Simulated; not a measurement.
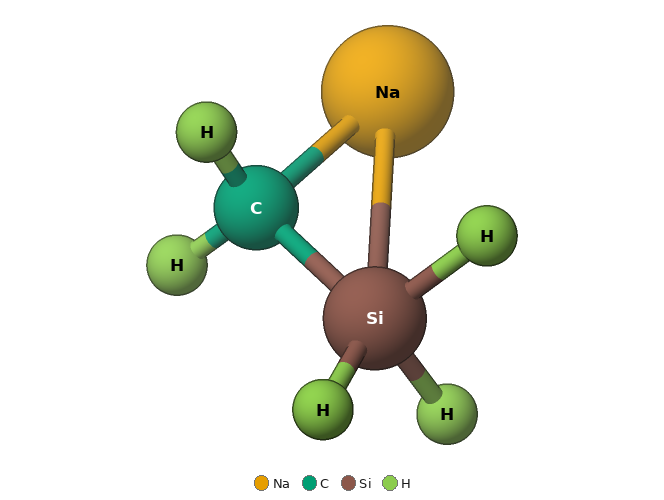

The geometry was computed by an optimisation with PBE0-D4/def2-TZVP. No frequency run is at hand to confirm it as a minimum. Method: RKS B3LYP-D4/def2-TZVPP.

What does the calculation give?

The species is CH₅NaSi.
- dispersion correction: −22.5 kJ/mol

Cost: a run of the B3LYP-D4/def2-TZVPP calculation behind this (8 atoms in its input) took 3.6 s on 2 threads of Arm Neoverse V2. The host was shared, and the program was a development build.
